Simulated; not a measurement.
## hcp Ti(0001) / fcc Al(111) interface: transmission and 2AR

Aim: the specific resistance of the hcp Ti(0001) / fcc Al(111) interface.

Main program and level: unnamed code; plane-wave DFT, PBE, PAW files; ballistic transport by layer matching (Landauer), zero bias; PAW set soft_1, in the first sound run; inputs show where later runs differ.

### 1. Starting point

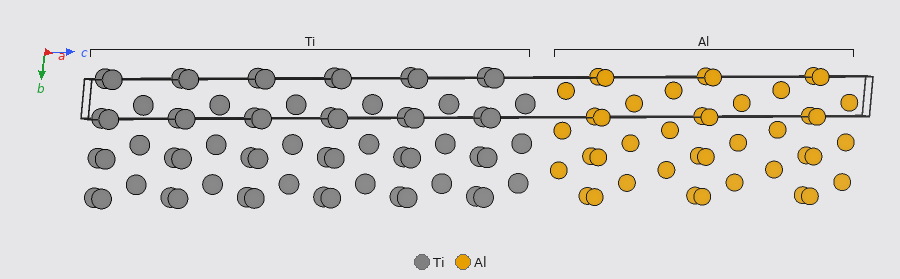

Start, viewed from the side, with the c axis across the page; titanium grey, aluminium orange. 1×3×1 cells are drawn. Some periodic images of atoms are drawn too.

The cell holds 21 atoms: 12 Ti and 9 Al. Cell: a = 2.906 Å, b = 2.906 Å, c = 49.375 Å, α = 90.0°, β = 90.0°, γ = 120.0°. It derives from Ti and Al. Regions: Ti, 12 atoms (12 Ti); Al, 9 atoms (9 Al). The structure's axis is c.

### 2. Transmission: PBE

Both metals share one in-plane lattice, the mean of the two, each at its own atomic volume. The two leads are named in the middle of each metal, so that only one of the cell's two interfaces is crossed. The mesh across the current, 48×48, is finer than the density's, because channels open and close sharply across the zone. Energies from -0.27 to 0.27 eV in steps of 0.036 eV cover the slope of the Fermi function at 300 K, so the program can form a conductance.

Contents of input.yaml:

```yaml
crystal:
  lattice:
    - [2.9061735185, 0.0, 0.0]
    - [-1.4530867593, 2.5168200948, 0.0]
    - [0.0, 0.0, 49.3746506404]
  atoms:
    - { symbol: Ti, position: [0.0, 0.0, 0.0202533079] }
    - { symbol: Ti, position: [0.3333333333, 0.6666666667, 0.0691488429] }
    - { symbol: Ti, position: [0.0, 0.0, 0.1180443779] }
    - { symbol: Ti, position: [0.3333333333, 0.6666666667, 0.1669399129] }
    - { symbol: Ti, position: [0.0, 0.0, 0.215835448] }
    - { symbol: Ti, position: [0.3333333333, 0.6666666667, 0.264730983] }
    - { symbol: Ti, position: [0.0, 0.0, 0.313626518] }
    - { symbol: Ti, position: [0.3333333333, 0.6666666667, 0.362522053] }
    - { symbol: Ti, position: [0.0, 0.0, 0.4114175881] }
    - { symbol: Ti, position: [0.3333333333, 0.6666666667, 0.4603131231] }
    - { symbol: Ti, position: [0.0, 0.0, 0.5092086581] }
    - { symbol: Ti, position: [0.3333333333, 0.6666666667, 0.5581041932] }
    - { symbol: Al, position: [0.6666666667, 0.3333333333, 0.6055104929] }
    - { symbol: Al, position: [0.0, 0.0, 0.6514275573] }
    - { symbol: Al, position: [0.3333333333, 0.6666666667, 0.6973446217] }
    - { symbol: Al, position: [0.6666666667, 0.3333333333, 0.7432616861] }
    - { symbol: Al, position: [0.0, 0.0, 0.7891787505] }
    - { symbol: Al, position: [0.3333333333, 0.6666666667, 0.8350958149] }
    - { symbol: Al, position: [0.6666666667, 0.3333333333, 0.8810128793] }
    - { symbol: Al, position: [0.0, 0.0, 0.9269299437] }
    - { symbol: Al, position: [0.3333333333, 0.6666666667, 0.9728470081] }
kpoints:
  mp_grid: { grid: [15, 15, 1] }
hamiltonian:
  xc: pbe
  pseudopotentials: { kind: paw, paw: { folder: soft_1 } }
scf:
  occupations: { method: fermi_dirac, width: 0.1 }
output:
  transmission:
    leads: [[5, 7], [15, 16]]
    kmesh: [48, 48]
    e_range: [-0.27, 0.27]
    de: 0.036
  write_potential: true
  write_density: true
  volumetric_format: npy
  elf: true
```

Started as:

```sh
> dft run input.yaml --threads 4 --pin off --max-ram 15360MiB --backend cpu --events-out ev --progress --plain --runs-dir out
```

Numbers of over 12 decimals in the logs are rounded to 6 here.

What it wrote:

```text
Engine: dft, aarch64-unknown-linux-gnu
Pseudopotentials: kind: paw
Pseudopotential: Ti, paw, valence charge 12, recommended cutoff 420 eV (normal), soft_1/Ti.paw
Pseudopotential: Al, paw, valence charge 3, recommended cutoff 420 eV (normal), soft_1/Al.paw
Functional definition: PBE
  parameter kappa = 0.804
  parameter beta = 0.066725
  exchange = pbe_x(kappa = kappa, mu = beta*pi^2/3)
  correlation = pbe_c(beta = beta)
Crystal: 21 atoms, lattice volume = 361.142 Å³
Basis set: ecut = 420 eV, 7029 PW (Γ)
Bands: 107, of which v1, the nominal top of the filled ones, is band 86 counted from 1 (85 counted from 0)
Symmetry: 6 space group operations
Space group: P3m1 (ITA 156), of the structure as read, at distance tolerance 7.1e-5 Å
k-points: 27 of 225 (time reversal used)
Non-local potential: Ti, projectors of the file, l = 0: 3, l = 1: 2, l = 2: 3, l = 3: 1
Non-local potential: Al, projectors of the file, l = 0: 2, l = 1: 2, l = 2: 1
PAW form: soft (Blöchl's): semilocal exchange-correlation on the pseudo side does not see the compensation charge
PAW one-centre angular grid: Ti, 590 points (default); XC on 64 Gauss nodes
PAW one-centre angular grid: Al, 110 points (default); XC on 64 Gauss nodes
Initial density: superposition of atomic densities (chi_scale 0.1, normalization cell, long waves of neutral atoms (reshape's long-wave potential 4.67 eV rms, cloud 2.81 Å wide))
Initial wavefunctions: pseudopotential atomic-orbital guess
Functional: x = pbe(κ = 0.804, μ = 0.219515), c = pbe(β = 0.066725)
SCF iter   1: F=—  HF=-34839.749691 eV  |F-HF|=—  |Δ(HF+E_count)|=         —  Δρ=3.98e-2  dr2=8.86e2  ethr=3.10e-3  ⟨swp⟩=7.4  Hψ=11241  notcnv=0
preconditioner: auto → Kerker (q_TF=auto, 2.409 Å⁻¹)  [metal: Δε(μ)=0.002 eV  Ē_g=3.398 eV  σ=0.100 eV  W_gap=0.00  n_scr=36 (ndim 8)  ℏωp=16.9 eV  f_vac=0.000  D(μ)=23.64/eV (n_scr^D=276)]
SCF iter   2: F=—  HF=-34836.508284 eV  |F-HF|=—  |Δ(HF+E_count)|=    3.24e0  Δρ=2.43e-2  dr2=4.10e2  ethr=3.10e-3  ⟨swp⟩=2.6  Hψ=4535  notcnv=0
SCF iter   3: F=—  HF=-34834.109756 eV  |F-HF|=—  |Δ(HF+E_count)|=    2.40e0  Δρ=3.25e-3  dr2=1.17e0  ethr=3.10e-3  ⟨swp⟩=5.5  Hψ=7710  notcnv=0
SCF iter   4: F=—  HF=-34834.105220 eV  |F-HF|=—  |Δ(HF+E_count)|=   4.54e-3  Δρ=1.09e-3  dr2=3.96e-2  ethr=6.86e-4  ⟨swp⟩=2.1  Hψ=3517  notcnv=0  defer=4
SCF iter   5: F=—  HF=-34834.104613 eV  |F-HF|=—  |Δ(HF+E_count)|=   6.07e-4  Δρ=3.20e-4  dr2=1.46e-3  ethr=2.32e-5  ⟨swp⟩=2.1  Hψ=3361  notcnv=0
SCF iter   6: F=—  HF=-34834.104602 eV  |F-HF|=—  |Δ(HF+E_count)|=   1.15e-5  Δρ=6.75e-5  dr2=5.59e-5  ethr=8.55e-7  ⟨swp⟩=2.3  Hψ=3753  notcnv=0
SCF iter   7: F=—  HF=-34834.104688 eV  |F-HF|=—  |Δ(HF+E_count)|=   8.66e-5  Δρ=1.33e-5  dr2=4.83e-6  ethr=3.27e-8  ⟨swp⟩=2.2  Hψ=3842  notcnv=0
SCF iter   8: F=—  HF=-34834.104688 eV  |F-HF|=—  |Δ(HF+E_count)|=   1.05e-7  Δρ=3.54e-6  dr2=5.46e-7  ethr=2.83e-9  ⟨swp⟩=2.2  Hψ=3235  notcnv=0
SCF iter   9: F=-34834.104688 eV  HF=-34834.104688 eV  |F-HF|=2.46e-8  |Δ(HF+E_count)|=   7.64e-9  Δρ=9.50e-7  dr2=2.59e-8  ethr=5.85e-11  ⟨swp⟩=12.6  Hψ=9369  notcnv=0
SCF 1 converged in 9 iterations: F = -34834.104688 eV  dr2 = 2.59e-8
  greatest PAW one-centre occupation: 0.999 electrons in one spin orbital (limit 2), on the Ti atom at site 10 (counted from 0), in its partial waves of l = 0
transmission: 810 of 8029 steps passed
transmission: 1608 of 8029 steps passed
[...]
transmission: 8029 of 8029 steps passed
SCF converged after 9 iterations
Free energy (F): -34834.104688 eV
Harris-Foulkes:  -34834.104688 eV  (|F-HF|=2.46e-8)
Internal energy: -34833.461585 eV  (E = F + TS)
E sigma→0 (E₀):  -34833.783136 eV
Entropy (-TS):   -0.643104 eV (-30.624 meV/atom)
Fermi energy:    10.860057 eV
--- Per-component energies (eV) ---
  E_band       = -2070.653541
  E_kinetic    = 3569.691082
  E_local      = -206355.327565  (includes V_loc(G=0)·N_el)
  E_nonlocal   = 815.063196
  E_hartree    = 102010.254964
  E_xc         = -1730.786823
  E_vxc        = -2004.844733  (∫ρ·V_xc dr)
  E_paw        = -16729.434018  (= ΣΔE_a)
  E_vpaw       = -2115.839438  (= ΣTr[D̂ρ^β])
  E_aug_tail   = -0.001015  (compensation charges beyond the density's cutoff)
  E_ewald      = 83587.078595
  E_smearing   = -0.643104  (= −TS)
  E_closure    = -0.000000  (closes the sum)
  Σ components = -34834.104688   (vs F -34834.104688, Δ=0.00e0)
--- Band table (eV; the first three rows and the last of 27) ---
  k-point 0: bands = [... 82 lower, 11.4693, 11.6391, 11.6391, 11.6397, 11.6397, 11.6769, 11.6769, 11.6783, ... 17 higher]
  k-point 1: bands = [... 82 lower, 11.3722, 11.5488, 11.5527, 11.5977, 11.6243, 11.6852, 11.7110, 11.7148, ... 17 higher]
  k-point 2: bands = [... 82 lower, 11.1744, 11.3064, 11.3401, 11.4155, 11.4511, 11.5646, 11.6295, 11.6964, ... 17 higher]
  k-point 26: bands = [... 82 lower, 9.7749, 9.8076, 9.8093, 9.8241, 9.8249, 9.8678, 9.8716, 10.2409, ... 17 higher]
--- Transmission ---
  basis      : 61 plane waves across, 37 finite elements along
  points     : 217, standing for a mesh of 48 x 48
  filling    : by the input's occupations and mesh, since the crystals that have channels conduct as metals do. If one of these is a semiconductor, that mesh has misplaced its level
  energies   : 16 from -0.270000 to 0.270000 eV about the Fermi level, 0.036000 eV apart; the leads are filled to 0.000000 eV, and channels, transmission and decay are at 0.018000 eV
  crystal 0  : Ti2, at the sites [5, 7], period 4.8284 Å, over 28.97 Å; its Hamiltonian steps by up to 7.9 meV
    offset         : up to 0.0000 Å between an atom of the period and one for which it stands
    filled         : 39.8 meV under the level at which it is neutral
    channels       : 6.223958e-1 a spin
    conductance    : 6.5158e14 S/m² at 300 K; may be off by some 0.0 % by where its bands' edges are placed, 2.7 % from the k-mesh, 6.7 % from the distance to neutral
    slowest decay  : 0.0266 /Å at (0.3750, 0.1667)
  crystal 1  : Al1, at the sites [15, 16], period 2.2671 Å, over 20.40 Å; its Hamiltonian steps by up to 9.6 meV
    offset         : up to 0.0000 Å between an atom of the period and one for which it stands
    filled         : 8.2 meV under the level at which it is neutral
    channels       : 1.305122e0 a spin
    conductance    : 1.3809e15 S/m² at 300 K; may be off by some 0.0 % by where its bands' edges are placed, 1.6 % from the k-mesh, 0.2 % from the distance to neutral
    slowest decay  : 0.0481 /Å at (0.3333, 0.3125)
  junction   : crystal 0 to crystal 1, 14.98 to 37.13 Å
    transmission   : 2.341151e-1 a spin
    conductance    : 2.4235e14 S/m² at 300 K (2.4411e14 on every other point, 2.4212e14 on every other energy)
    error estimate : 0.1 % from the energy spacing and 0.1 % from band edges of the leads and from resonances (wavevectors taken as independent; lower de), 3.9 % from the k-mesh, 7.9 % from the steps of its leads' Hamiltonians or their offsets (lay more layers), 9.0 % from the distance to neutral
    resistance     : 2.9969e-3 Ω µm² beyond half of each lead's own
```

Wall time 3.1 min (4 threads of Arm Neoverse V1, shared host); peak memory 1.5 GiB.

The column dr2 measures how far the density is from self-consistency, as an energy; F and HF (Harris–Foulkes) agree once it is small.

This step gave:

* free energy: -34834.1047 eV
* energy at zero smearing: -34833.7831 eV
* Fermi energy: 10.86 eV
* cell area: 7.314 Å²
* step of the lead's potential: 7.9 meV
* ballistic conductance of the lead: 6.52e14 S/m²
* estimated errors of the lead's conductance: 0, 2.7, 6.7 % (band edges, k-mesh, distance from neutral)
* lead conductance per cell: 0.6151 G₀
* step of the upper lead's potential: 9.6 meV
* ballistic conductance of the upper lead: 1.38e15 S/m²
* conductance of the junction: 2.42e14 S/m²
* junction conductance per cell: 0.2288 G₀
* estimated errors of the junction's conductance: 0.1, 0.1, 3.9, 7.9, 9 % (energy step, band edges, k-mesh, leads' steps, distance from neutral)
* area resistance that the stack adds (contact term taken off, spin by spin): 2.997 fΩ m²

Per spin. The transmission, zone mean by energy, zero at the Fermi level:

| energy (eV) | transmission, zone mean |
| --- | --- |
| -0.270 | 0.163 |
| -0.234 | 0.184 |
| -0.198 | 0.181 |
| -0.162 | 0.191 |
| -0.126 | 0.191 |
| -0.090 | 0.202 |
| -0.054 | 0.209 |
| -0.018 | 0.217 |
| 0.018 | 0.234 |
| 0.054 | 0.250 |
| 0.090 | 0.277 |
| 0.126 | 0.324 |
| 0.162 | 0.369 |
| 0.198 | 0.426 |
| 0.234 | 0.494 |
| 0.270 | 0.522 |

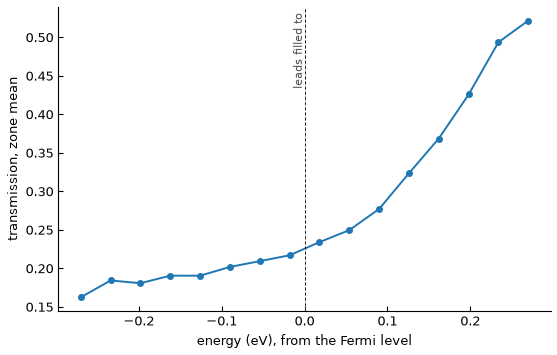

Transmission, zone mean against energy.

Per spin. Open channels, zone mean against energy, zero at the Fermi level:

| energy (eV) | lead | upper lead |
| --- | --- | --- |
| -0.270 | 0.474 | 1.26 |
| -0.234 | 0.565 | 1.27 |
| -0.198 | 0.542 | 1.27 |
| -0.162 | 0.578 | 1.28 |
| -0.126 | 0.581 | 1.28 |
| -0.090 | 0.576 | 1.30 |
| -0.054 | 0.586 | 1.29 |
| -0.018 | 0.591 | 1.29 |
| 0.018 | 0.622 | 1.31 |
| 0.054 | 0.643 | 1.32 |
| 0.090 | 0.711 | 1.34 |
| 0.126 | 0.841 | 1.37 |
| 0.162 | 0.958 | 1.38 |
| 0.198 | 1.08 | 1.39 |
| 0.234 | 1.23 | 1.40 |
| 0.270 | 1.25 | 1.40 |

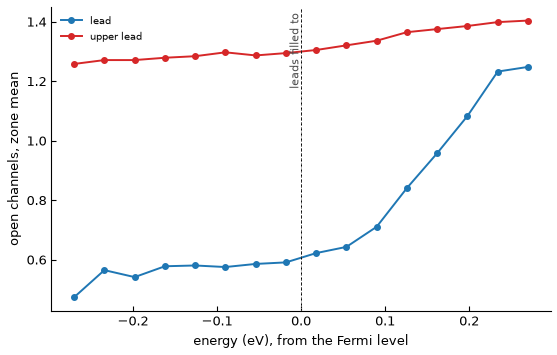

Open channels, zone mean, plotted against energy.

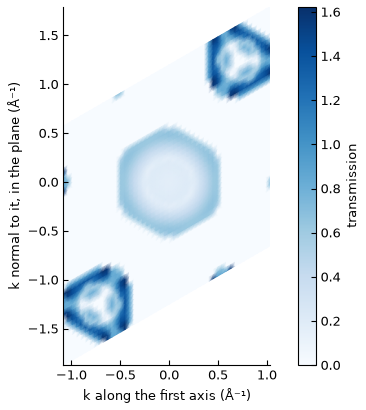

Transmission over k1 and k2. At -0.0180 eV from the Fermi level (the log's summary may quote the solved energy on the other side of it).

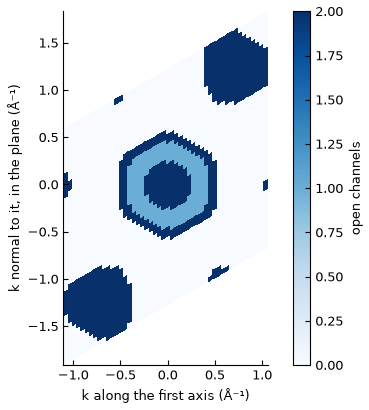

Open channels over k1 and k2. At -0.0180 eV from the Fermi level (the log's summary may quote the solved energy on the other side of it).

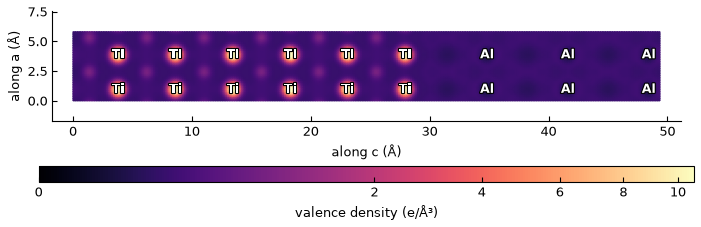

Valence density in the ca plane at fractional y = 0.667, with atoms of Ti and Al within 0.2 Å of it. It is the smooth field of the valence electrons, not physical close to the nuclei. The colour scale is stretched toward low values.

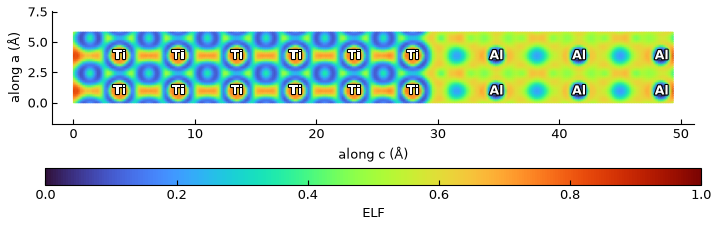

ELF in the ca plane at fractional y = 0.667, with atoms of Ti and Al within 0.2 Å of it. It is the smooth field of the valence electrons, not physical close to the nuclei.

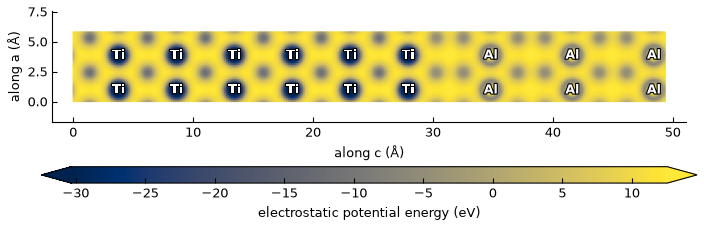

Electrostatic potential energy in the ca plane at fractional y = 0.667, with atoms of Ti and Al within 0.2 Å of it. With pseudopotentials it is smooth inside the atoms' cores, unlike the true potential.

The larger of the two leads' potential steps is 9.6 meV from period to period, small in itself. The program estimates the junction's conductance to 3.9 % from the k-mesh, 9 % from the leads' distance from neutral and 7.9 % from their steps.

### 3. Resistance: PBE

This step: plane-wave DFT, PBE, PAW files; ballistic transport by layer matching (Landauer), zero bias; specific resistance of one interface, 1/T less the mean of the leads' 1/N; PAW set soft_1.

Numbers from this step:

| Item | Value |
| --- | --- |
| area resistance | 3.013 fΩ m² |
| T over the leads' mean channel count | 0.2380 |
| twice the interface resistance (2AR, or 2AR* for magnets) | 6.026 fΩ m² |

Twice the interface resistance is 6.03 fΩ m² here.

By hand, with T and the leads' channels N averaged over the energies near the Fermi level: RA = A (h/2e²)(1/T − ½[1/N₁ + 1/N₂]) = 7.314×10⁻²⁰ m² × 12 906 Ω × (1/0.2276 − ½[1/0.6107 + 1/1.302]) = 3.01 fΩ m².

### 4. Transmission: PBE, coarse mesh, least span asked of the mesh across the current 40 Å

The same cell on a mesh a third as fine shows what a quick run would give. To save time only the energies from -0.06 to 0.06 eV are solved. The mesh is 16×16 and the cutoff, the files' own for this level, 420 eV.

This step: plane-wave DFT, PBE, PAW files; ballistic transport by layer matching (Landauer), zero bias; PAW set soft_1.

input.yaml, as its differences from that of step 2:

```diff
@@ -37,5 +37,5 @@
     leads: [[5, 7], [15, 16]]
-    kmesh: [48, 48]
-    e_range: [-0.27, 0.27]
-    de: 0.036
+    kmesh: [16, 16]
+    e_range: [-0.06, 0.06]
+    de: 0.04
   write_potential: true
@@ -43,2 +43 @@
   volumetric_format: npy
-  elf: true
```

What it wrote:

```text
[...]
Crystal: 21 atoms, lattice volume = 361.142 Å³
Basis set: ecut = 420 eV, 7029 PW (Γ)
Bands: 107, of which v1, the nominal top of the filled ones, is band 86 counted from 1 (85 counted from 0)
Symmetry: 6 space group operations
[...]
k-points: 27 of 225 (time reversal used)
[...]
SCF iter   1: F=—  HF=-34839.749691 eV  |F-HF|=—  |Δ(HF+E_count)|=         —  Δρ=3.98e-2  dr2=8.86e2  ethr=3.10e-3  ⟨swp⟩=7.4  Hψ=11241  notcnv=0
[...]
SCF iter   9: F=-34834.104688 eV  HF=-34834.104688 eV  |F-HF|=2.46e-8  |Δ(HF+E_count)|=   7.64e-9  Δρ=9.50e-7  dr2=2.59e-8  ethr=5.85e-11  ⟨swp⟩=12.6  Hψ=9369  notcnv=0
SCF 1 converged in 9 iterations: F = -34834.104688 eV  dr2 = 2.59e-8
[...]
transmission: 116 of 1110 steps passed
transmission: 222 of 1110 steps passed
[...]
transmission: 1110 of 1110 steps passed
SCF converged after 9 iterations
Free energy (F): -34834.104688 eV
[...]
Internal energy: -34833.461585 eV  (E = F + TS)
E sigma→0 (E₀):  -34833.783136 eV
Entropy (-TS):   -0.643104 eV (-30.624 meV/atom)
Fermi energy:    10.860057 eV
[...]
--- Band table (eV; the first three rows and the last of 27) ---
  k-point 0: bands = [... 82 lower, 11.4693, 11.6391, 11.6391, 11.6397, 11.6397, 11.6769, 11.6769, 11.6783, ... 17 higher]
  k-point 1: bands = [... 82 lower, 11.3722, 11.5488, 11.5527, 11.5977, 11.6243, 11.6852, 11.7110, 11.7148, ... 17 higher]
  k-point 2: bands = [... 82 lower, 11.1744, 11.3064, 11.3401, 11.4155, 11.4511, 11.5646, 11.6295, 11.6964, ... 17 higher]
  k-point 26: bands = [... 82 lower, 9.7749, 9.8076, 9.8093, 9.8241, 9.8249, 9.8678, 9.8716, 10.2409, ... 17 higher]
--- Transmission ---
  basis      : 61 plane waves across, 37 finite elements along
  points     : 30, standing for a mesh of 16 x 16
[...]
channels       : 5.234375e-1 a spin
    conductance    : none, the energies end too early or step too widely for 300 K: set another output.transmission.e_range or a lower de, or, where they end at an eighth of basis.ecutwfc, a higher one
    slowest decay  : 0.0255 /Å at (0.1250, 0.1250)
[...]
channels       : 1.269531e0 a spin
[...]
slowest decay  : 0.0682 /Å at (0.3125, 0.3125)
  junction   : crystal 0 to crystal 1, 14.98 to 37.13 Å
    transmission   : 1.795496e-1 a spin
[...]
```

Elapsed: 51 s, on 4 threads; peak memory 1.5 GiB.

The run finished; it serves as a test, and its numbers are not taken as the result.

### 5. Resistance: PBE, coarse mesh

This step: plane-wave DFT, PBE, PAW files; ballistic transport by layer matching (Landauer), zero bias; specific resistance of one interface, 1/T less the mean of the leads' 1/N; PAW set soft_1.

This step gave:

| Quantity | Value |
| --- | --- |
| area resistance | 3.444 fΩ m² |
| T over the leads' mean channel count | 0.2182 |
| twice the interface resistance (2AR, or 2AR* for magnets) | 6.888 fΩ m² |

Twice the interface resistance is 6.89 fΩ m² here, against 6.03 in the first run; 21.8 % of the two leads' mean channel count pass, 23.8 % before.

(Part 1 of 3 ends here.)

[Logs are printed without paths, hosts, clocks, repeated set-up lines and the standing remarks that a program may print on its own settings, such as how far it seeks lower states.]

[Hosts, paths, dates, database ids (printed as entryN), source tags and the programs' standing remarks are cut or masked in the printed files.]
